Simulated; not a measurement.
# Geometry relaxation of C$_{2}$H$_{3}$ClSi

The run: geometry relaxation of C$_{2}$H$_{3}$ClSi. Method and program: B3LYP/def2-SVP, RKS.

Figures and captions count atoms from 1; the log counts them from 0 in places.

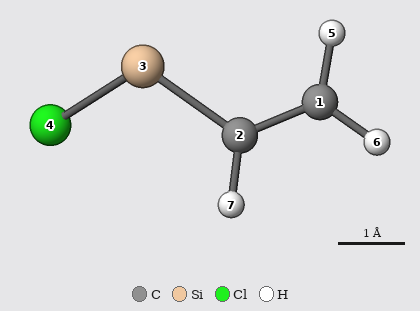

The input geometry (ball-and-stick view, seen at a tilt; atoms are numbered from 1 in the order of the input).

The input
```yaml
basis:
  gaussian:
    orbitals: def2-SVP
crystal:
  periodic: [false, false, false]
  atoms:
    - {symbol: C, position_ang: [0.647000, 1.027000, -0.659700]}
    - {symbol: C, position_ang: [0.628500, -0.066700, 0.105400]}
    - {symbol: Si, position_ang: [-0.903600, -0.642600, 0.947100]}
    - {symbol: Cl, position_ang: [-1.031600, -2.697900, 0.941300]}
    - {symbol: H, position_ang: [-0.256900, 1.588200, -0.880600]}
    - {symbol: H, position_ang: [1.563900, 1.404900, -1.102500]}
    - {symbol: H, position_ang: [1.561300, -0.591000, 0.301600]}
hamiltonian:
  xc: {name: B3LYP}
relax: {}
```

Machine: 1 thread of Arm Neoverse V1, 24 GiB of memory available, shared host.

Launch command:
```bash
dft run in.yaml --threads 1 --pin off --max-ram 3480MiB --events-out events.jsonl --progress --plain --runs-dir runs
```

What the program printed
```
The last accepted step is kept in runs//last_step.txt (removed where the run ends without a failure and the disk answers)
Functional definition: B3LYP
  name "B3LYP"
  parameter a0 = 0.2
  parameter ax = 0.72
  parameter ac = 0.81
  exchange = (1 - a0 - ax)*slater_x + ax*b88_x + a0*exact_x
  correlation = (1 - ac)*vwn_rpa_c + ac*lyp_c
841 factors; integrals over basis functions are off by at most 2.8e-4 eV
mean field evaluation 1: about -22509.2889 eV, gradient 4.6e1 eV
mean field evaluation 2: about -22493.3334 eV, gradient 8.2e1 eV
mean field evaluation 4: about -22515.1165 eV, gradient 8.0e0 eV
mean field evaluation 8: about -22515.2912 eV, gradient 4.2e-1 eV
mean field evaluation 16: about -22515.2918 eV, gradient 2.4e-4 eV
mean field -22515.29178506 eV, -827.4217116879 hartree, gradient 2.9e-5 eV, S^2 0.000000; 0 other end points of the search recorded, 0 dependent functions left out
the calculation of the forces begins
reference -22515.29200818 eV, -827.4217198874 hartree; 23, 23 occupied and 56, 56 virtual orbitals, 841 factors
relax step   1: F+E_penalty+E_count = -22515.29178506 eV  Δ(F+E_penalty+E_count) = +0.000e0 eV  max|allowed force component| = 1.601e0 eV/Å  Δτ_max = 0.0000 Å  (28 SCF iters, accepted)
these checks for a lower state are left out or cut short: starts, cluster_reference, orbital_swaps, neighbouring_geometries, increment
841 factors; integrals over basis functions are off by at most 3.0e-4 eV
mean field -22515.47529113 eV, -827.4284554118 hartree, gradient 1.1e-5 eV, S^2 0.000000; 0 other end points of the search recorded, 0 dependent functions left out
the calculation of the forces begins
reference -22515.47551461 eV, -827.4284636246 hartree; 23, 23 occupied and 56, 56 virtual orbitals, 841 factors
relax step   2: F+E_penalty+E_count = -22515.47529113 eV  Δ(F+E_penalty+E_count) = -1.835e-1 eV  max|allowed force component| = 4.688e-1 eV/Å  Δτ_max = 0.1950 Å  (31 SCF iters, accepted)
these checks for a lower state are left out or cut short: starts, cluster_reference, orbital_swaps, neighbouring_geometries, increment
841 factors; integrals over basis functions are off by at most 3.0e-4 eV
mean field evaluation 32: about -22515.5247 eV, gradient 8.7e-6 eV
mean field -22515.52465745 eV, -827.4302695907 hartree, gradient 8.7e-6 eV, S^2 0.000000; 0 other end points of the search recorded, 0 dependent functions left out
the calculation of the forces begins
reference -22515.52488242 eV, -827.4302778581 hartree; 23, 23 occupied and 56, 56 virtual orbitals, 841 factors
relax step   3: F+E_penalty+E_count = -22515.52465745 eV  Δ(F+E_penalty+E_count) = -4.937e-2 eV  max|allowed force component| = 2.125e-1 eV/Å  Δτ_max = 0.0654 Å  (30 SCF iters, accepted)
these checks for a lower state are left out or cut short: starts, cluster_reference, orbital_swaps, neighbouring_geometries, increment
841 factors; integrals over basis functions are off by at most 3.0e-4 eV
mean field -22515.54504472 eV, -827.4310188087 hartree, gradient 9.6e-6 eV, S^2 0.000000; 0 other end points of the search recorded, 0 dependent functions left out
the calculation of the forces begins
reference -22515.54526965 eV, -827.4310270750 hartree; 23, 23 occupied and 56, 56 virtual orbitals, 841 factors
relax step   4: F+E_penalty+E_count = -22515.54504472 eV  Δ(F+E_penalty+E_count) = -2.039e-2 eV  max|allowed force component| = 2.218e-1 eV/Å  Δτ_max = 0.0781 Å  (31 SCF iters, accepted)
these checks for a lower state are left out or cut short: starts, cluster_reference, orbital_swaps, neighbouring_geometries, increment
841 factors; integrals over basis functions are off by at most 2.9e-4 eV
mean field -22515.56123773 eV, -827.4316138912 hartree, gradient 2.4e-5 eV, S^2 0.000000; 0 other end points of the search recorded, 0 dependent functions left out
the calculation of the forces begins
reference -22515.56146146 eV, -827.4316221128 hartree; 23, 23 occupied and 56, 56 virtual orbitals, 841 factors
relax step   5: F+E_penalty+E_count = -22515.56123773 eV  Δ(F+E_penalty+E_count) = -1.619e-2 eV  max|allowed force component| = 2.880e-1 eV/Å  Δτ_max = 0.1258 Å  (29 SCF iters, accepted)
these checks for a lower state are left out or cut short: starts, cluster_reference, orbital_swaps, neighbouring_geometries, increment
841 factors; integrals over basis functions are off by at most 3.3e-4 eV
mean field -22515.57832828 eV, -827.4322419571 hartree, gradient 2.3e-5 eV, S^2 0.000000; 0 other end points of the search recorded, 0 dependent functions left out
the calculation of the forces begins
reference -22515.57855276 eV, -827.4322502065 hartree; 23, 23 occupied and 56, 56 virtual orbitals, 841 factors
relax step   6: F+E_penalty+E_count = -22515.57832828 eV  Δ(F+E_penalty+E_count) = -1.709e-2 eV  max|allowed force component| = 2.336e-1 eV/Å  Δτ_max = 0.2000 Å  (30 SCF iters, accepted)
these checks for a lower state are left out or cut short: starts, cluster_reference, orbital_swaps, neighbouring_geometries, increment
841 factors; integrals over basis functions are off by at most 3.4e-4 eV
mean field -22515.58659687 eV, -827.4325458221 hartree, gradient 1.3e-5 eV, S^2 0.000000; 0 other end points of the search recorded, 0 dependent functions left out
the calculation of the forces begins
reference -22515.58682104 eV, -827.4325540602 hartree; 23, 23 occupied and 56, 56 virtual orbitals, 841 factors
relax step   7: F+E_penalty+E_count = -22515.58659687 eV  Δ(F+E_penalty+E_count) = -8.269e-3 eV  max|allowed force component| = 1.259e-1 eV/Å  Δτ_max = 0.0534 Å  (30 SCF iters, accepted)
these checks for a lower state are left out or cut short: starts, cluster_reference, orbital_swaps, neighbouring_geometries, increment
841 factors; integrals over basis functions are off by at most 3.5e-4 eV
mean field evaluation 64: about -22515.5867 eV, gradient 2.6e-5 eV
mean field -22515.58671388 eV, -827.4325501221 hartree, gradient 7.7e-6 eV, S^2 0.000000; 0 other end points of the search recorded, 0 dependent functions left out
the calculation of the forces begins
reference -22515.58693810 eV, -827.4325583621 hartree; 23, 23 occupied and 56, 56 virtual orbitals, 841 factors
relax step   8: F+E_penalty+E_count = -22515.58671388 eV  Δ(F+E_penalty+E_count) = -1.170e-4 eV  max|allowed force component| = 2.272e-1 eV/Å  Δτ_max = 0.0255 Å  (29 SCF iters, accepted)
these checks for a lower state are left out or cut short: starts, cluster_reference, orbital_swaps, neighbouring_geometries, increment
841 factors; integrals over basis functions are off by at most 3.5e-4 eV
mean field -22515.58759146 eV, -827.4325823726 hartree, gradient 1.6e-5 eV, S^2 0.000000; 0 other end points of the search recorded, 0 dependent functions left out
the calculation of the forces begins
reference -22515.58781561 eV, -827.4325906101 hartree; 23, 23 occupied and 56, 56 virtual orbitals, 841 factors
relax step   9: F+E_penalty+E_count = -22515.58759146 eV  Δ(F+E_penalty+E_count) = -8.776e-4 eV  max|allowed force component| = 3.586e-2 eV/Å  Δτ_max = 0.0083 Å  (25 SCF iters, accepted)
these checks for a lower state are left out or cut short: starts, cluster_reference, orbital_swaps, neighbouring_geometries, increment
841 factors; integrals over basis functions are off by at most 3.5e-4 eV
mean field -22515.58766977 eV, -827.4325852506 hartree, gradient 1.4e-5 eV, S^2 0.000000; 0 other end points of the search recorded, 0 dependent functions left out
the calculation of the forces begins
reference -22515.58789389 eV, -827.4325934868 hartree; 23, 23 occupied and 56, 56 virtual orbitals, 841 factors
relax step  10: F+E_penalty+E_count = -22515.58766977 eV  Δ(F+E_penalty+E_count) = -7.831e-5 eV  max|allowed force component| = 3.983e-3 eV/Å  Δτ_max = 0.0073 Å  (25 SCF iters, accepted)
841 factors; integrals over basis functions are off by at most 3.5e-4 eV
mean field evaluation 96: about -22515.5877 eV, gradient 2.2e-5 eV
```

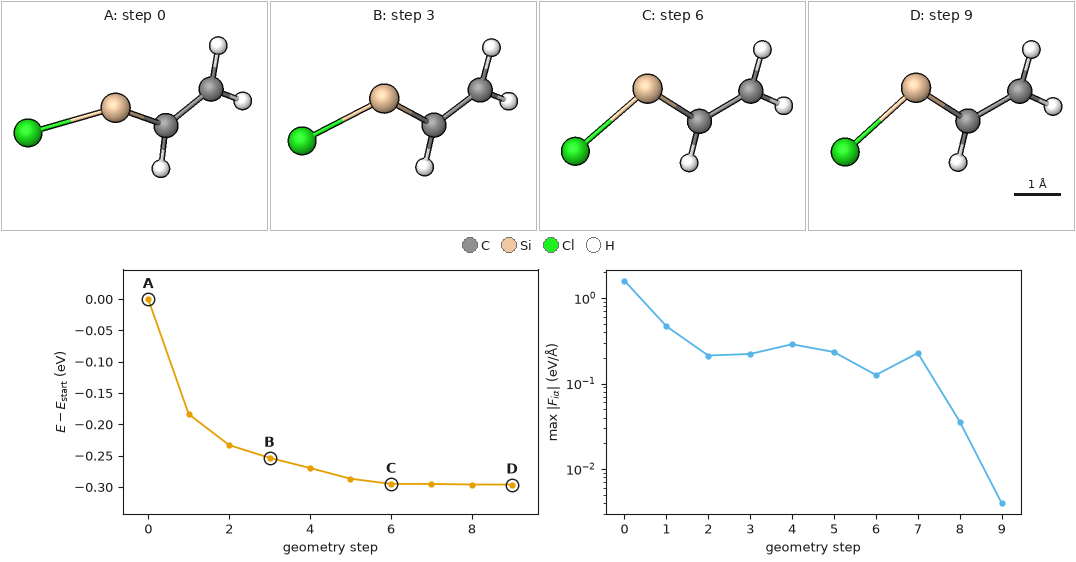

Frames of the relaxation (ball-and-stick view, seen at a tilt) above the curves, on which the letters mark them (the first geometry is step 0 here and step 1 in the log).

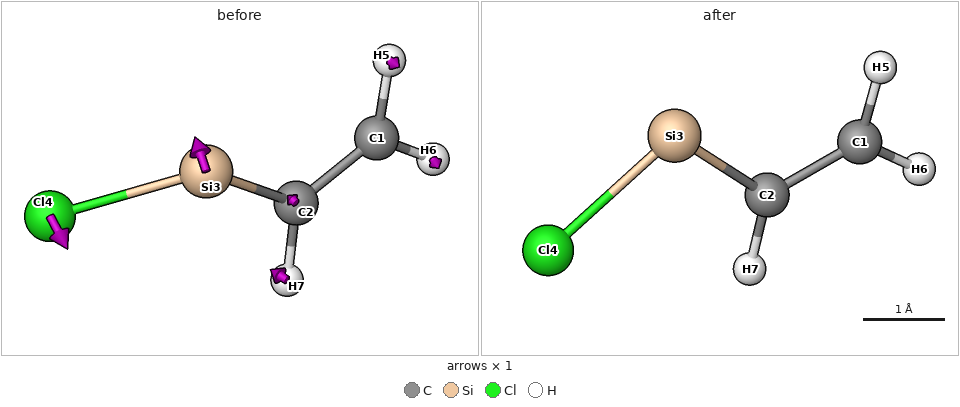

Before (left) and after (right) the relaxation, at one scale (ball-and-stick view, seen at a tilt). The pink arrows give the displacements, at true length. The energy falls by 0.296 eV in 9 geometry steps. Largest force component: 1.6 eV/Å at the start, 0.004 eV/Å at the end. The largest moves after the best rigid fit, 0.50 Å, are those of Si3 and Cl4. By element the largest moves are Cl 0.50 Å, Si 0.50 Å, H 0.29 Å, C 0.17 Å. Distances before and after: Si3–Cl4 2.059 → 2.121 Å, C2–Si3 1.841 → 1.889 Å, C1–C2 1.335 → 1.348 Å, C1–H5 1.087 → 1.099 Å. Among the angles that change: C2–Si3–Cl4 111.3° → 99.4°, Si3–C2–H7 118.7° → 123.9°, C1–C2–Si3 122.0° → 117.1°. (Atoms are counted from 1 in the order of the input.)

```
mean field -22515.58766977 eV, -827.4325852506 hartree, gradient 1.4e-5 eV, S^2 0.000000; 1 other end points of the search recorded, 0 dependent functions left out
the calculation of the forces begins
reference -22515.58789389 eV, -827.4325934868 hartree; 23, 23 occupied and 56, 56 virtual orbitals, 841 factors
Total energy: -22515.58789389 eV, -827.4325934868 hartree
Atom 0 at     0.672758     1.056089    -0.598182 Å, force     0.000139     0.001457    -0.000298 eV/Å
Atom 1 at     0.551503    -0.160242    -0.030171 Å, force    -0.000290     0.001374    -0.001612 eV/Å
Atom 2 at    -1.163843    -0.652542     0.588486 Å, force    -0.002754    -0.003983     0.002007 eV/Å
Atom 3 at    -0.722166    -2.589352     1.332504 Å, force     0.001022     0.003515    -0.001133 eV/Å
Atom 4 at    -0.189148     1.730699    -0.695120 Å, force     0.001368     0.000331    -0.000260 eV/Å
Atom 5 at     1.621500     1.441173    -0.991975 Å, force    -0.000711    -0.001092     0.000948 eV/Å
Atom 6 at     1.437996    -0.803925     0.047059 Å, force     0.001225    -0.001601     0.000348 eV/Å
Dipole moment:     0.231622     0.365090    -0.214738 e Å
```

Trajectory as extended XYZ (Å, eV, eV/Å), 10 frames, from step=1 to step=10
```
7
Properties=species:S:1:pos:R:3:forces:R:3 step=1 energy=-22515.29179
C     0.6470    1.0270   -0.6597   -0.0032   0.1695  -0.0410
C     0.6285   -0.0667    0.1054    0.6509  -0.8492   0.0051
Si   -0.9036   -0.6426    0.9471   -1.6013   1.4068   0.6064
Cl   -1.0316   -2.6979    0.9413    0.4913  -0.9404  -0.2060
H    -0.2569    1.5882   -0.8806   -0.3346   0.2245  -0.0528
H     1.5639    1.4049   -1.1025    0.2734   0.1409  -0.1889
H     1.5613   -0.5910    0.3016    0.5234  -0.1520  -0.1228
7
Properties=species:S:1:pos:R:3:forces:R:3 step=2 energy=-22515.47529
C     0.6441    1.0017   -0.6466    0.0643  -0.0342  -0.0621
C     0.5920   -0.1188    0.0948    0.1598   0.4081   0.3496
Si   -1.0161   -0.5162    0.9787   -0.1535  -0.4688  -0.2030
Cl   -0.8533   -2.6428    0.8848   -0.0721   0.0998   0.1593
H    -0.2560    1.5875   -0.8647   -0.0332   0.1403   0.0760
H     1.5727    1.3731   -1.0887    0.0558  -0.0058  -0.1858
H     1.5252   -0.6626    0.2943   -0.0210  -0.1394  -0.1340
7
Properties=species:S:1:pos:R:3:forces:R:3 step=3 energy=-22515.52466
C     0.6520    1.0168   -0.6415    0.0181  -0.0717   0.0402
C     0.5990   -0.0766    0.1443    0.1384   0.0066   0.0599
Si   -1.0465   -0.5451    0.9467   -0.0680  -0.2125  -0.1603
Cl   -0.8441   -2.6713    0.8992    0.0312   0.2114   0.0813
H    -0.2406    1.6238   -0.8415    0.0133   0.0841   0.0680
H     1.5719    1.3422   -1.1449   -0.0598  -0.0368  -0.0317
H     1.5169   -0.6679    0.2904   -0.0732   0.0188  -0.0574
7
Properties=species:S:1:pos:R:3:forces:R:3 step=4 energy=-22515.54504
C     0.6572    1.0258   -0.6385   -0.0041   0.0002   0.0694
C     0.5819   -0.0728    0.1403    0.1156  -0.0698   0.0279
Si   -1.0918   -0.5634    0.8866    0.0921  -0.1466  -0.1513
Cl   -0.7901   -2.6775    0.9553   -0.0052   0.2218   0.0603
H    -0.2153    1.6761   -0.8029    0.0618  -0.0262   0.0111
H     1.5799    1.3242   -1.1595   -0.1267  -0.0314   0.0596
H     1.4868   -0.6906    0.2713   -0.1336   0.0520  -0.0770
7
Properties=species:S:1:pos:R:3:forces:R:3 step=5 energy=-22515.56124
C     0.6667    1.0459   -0.6232   -0.0713  -0.0333  -0.0017
C     0.5587   -0.0852    0.1056    0.0655  -0.0753  -0.0267
Si   -1.1365   -0.5884    0.7977    0.1942  -0.2042  -0.0847
Cl   -0.7325   -2.6755    1.0672   -0.0651   0.2880   0.0138
H    -0.1915    1.7216   -0.7744    0.1175  -0.0739   0.0449
H     1.5993    1.3392   -1.1296   -0.1188  -0.0057   0.0925
H     1.4443   -0.7357    0.2093   -0.1219   0.1043  -0.0380
7
Properties=species:S:1:pos:R:3:forces:R:3 step=6 energy=-22515.57833
C     0.6687    1.0556   -0.6098    0.1664   0.0240  -0.0225
C     0.5463   -0.1366    0.0091   -0.1020  -0.0145   0.0208
Si   -1.1613   -0.6492    0.6645    0.0996   0.0031  -0.0551
Cl   -0.7291   -2.6454    1.2648    0.0177   0.1350  -0.0361
H    -0.1633    1.7553   -0.7385   -0.2336  -0.0435   0.0767
H     1.6133    1.4204   -1.0340    0.0532  -0.1072   0.0340
H     1.4339   -0.7782    0.0964   -0.0013   0.0031  -0.0177
7
Properties=species:S:1:pos:R:3:forces:R:3 step=7 energy=-22515.58660
C     0.6739    1.0573   -0.6033    0.0592  -0.0234  -0.0074
C     0.5545   -0.1483   -0.0140    0.0264  -0.1259   0.0528
Si   -1.1584   -0.6451    0.6147   -0.0051   0.0184  -0.0121
Cl   -0.7281   -2.6067    1.3015    0.0149   0.0300  -0.0089
H    -0.1876    1.7279   -0.7030   -0.0660   0.0600  -0.0121
H     1.6177    1.4365   -1.0157   -0.0081  -0.0220   0.0209
H     1.4367   -0.7998    0.0724   -0.0214   0.0628  -0.0332
7
Properties=species:S:1:pos:R:3:forces:R:3 step=8 energy=-22515.58671
C     0.6703    1.0544   -0.5980    0.0096  -0.1173   0.0624
C     0.5545   -0.1618   -0.0202   -0.0286   0.2272  -0.1306
Si   -1.1635   -0.6463    0.5955    0.0348  -0.0470   0.0127
Cl   -0.7245   -2.5915    1.3218   -0.0205   0.0048   0.0050
H    -0.1911    1.7308   -0.6998    0.0194  -0.0435   0.0244
H     1.6185    1.4373   -0.9960   -0.0090  -0.0060  -0.0034
H     1.4444   -0.8009    0.0494   -0.0057  -0.0183   0.0295
7
Properties=species:S:1:pos:R:3:forces:R:3 step=9 energy=-22515.58759
C     0.6724    1.0557   -0.5991    0.0018  -0.0253   0.0071
C     0.5529   -0.1600   -0.0281    0.0048   0.0359   0.0032
Si   -1.1623   -0.6498    0.5929    0.0007  -0.0117   0.0018
Cl   -0.7251   -2.5920    1.3264    0.0000   0.0083  -0.0014
H    -0.1900    1.7299   -0.6950    0.0010  -0.0030  -0.0053
H     1.6199    1.4399   -0.9970   -0.0018   0.0000   0.0070
H     1.4408   -0.8016    0.0526   -0.0065  -0.0042  -0.0123
7
Properties=species:S:1:pos:R:3:forces:R:3 step=10 energy=-22515.58767
C     0.6728    1.0561   -0.5982    0.0001   0.0015  -0.0003
C     0.5515   -0.1602   -0.0302   -0.0003   0.0014  -0.0016
Si   -1.1638   -0.6525    0.5885   -0.0028  -0.0040   0.0020
Cl   -0.7222   -2.5894    1.3325    0.0010   0.0035  -0.0011
H    -0.1891    1.7307   -0.6951    0.0014   0.0003  -0.0003
H     1.6215    1.4412   -0.9920   -0.0007  -0.0011   0.0009
H     1.4380   -0.8039    0.0471    0.0012  -0.0016   0.0003
```

Summary

| quantity | value |
| --- | --- |
| outcome | converged |
| total energy | −827.432593 hartree |
| basis functions | 79 |
| largest force | 0.005 eV/Å |
| SCF solution under orbital rotations | stable |
| dipole moment | 2.32 D |
| wall time | 32 s |
| peak memory | 0.15 GiB |
